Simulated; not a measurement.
```sh
dft run in.yaml --threads 2 --pin off --events-out ev --progress --plain --max-ram 4352MiB
```

```yaml
crystal:
  periodic: [false, false, false]
  atoms:
    - {symbol: F, position_ang: [-1.115714, -1.505558, -1.366767]}
    - {symbol: B, position_ang: [0.373756, -0.310373, 0.555775]}
    - {symbol: Si, position_ang: [-0.288485, 0.525989, -1.075865]}
    - {symbol: H, position_ang: [0.135856, -1.486318, 0.807913]}
    - {symbol: H, position_ang: [-0.706000, -1.715322, -0.532164]}
    - {symbol: H, position_ang: [1.030819, 0.238235, 1.392205]}
basis:
  gaussian: {orbitals: def2-TZVPP}
magnetization: {spin_polarized: true, initial_magnetization: 1}
hamiltonian: {xc: pbe0, dispersion: d4}
output: {orbitals: {seedname: orbitals}}
```

Work out the structure from the coordinates.

The species is BFH₃Si. Judged by distances it falls into 2 fragments: HF, BH2Si. This geometry has Cs symmetry. It is an open-shell species. All atoms lie on one plane. Coordination: 1 B trigonal planar.

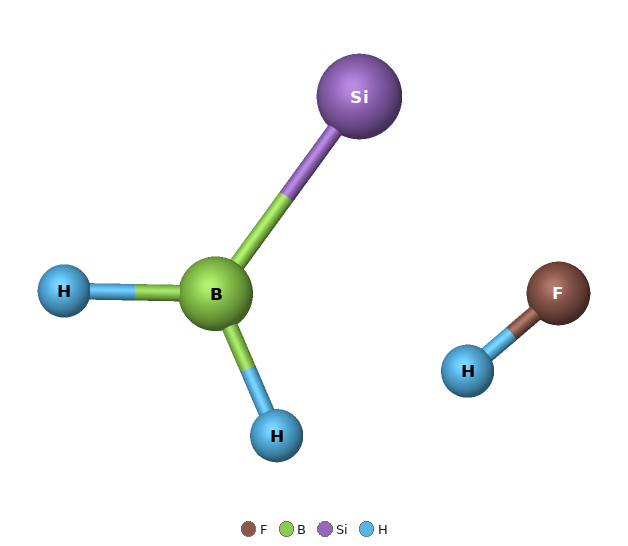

Run time: the PBE0-D4/def2-TZVPP run behind this (6 atoms in its input) took 3.6 s of wall time on 2 threads of Arm Neoverse V2. The host was shared, and the program was a development build.
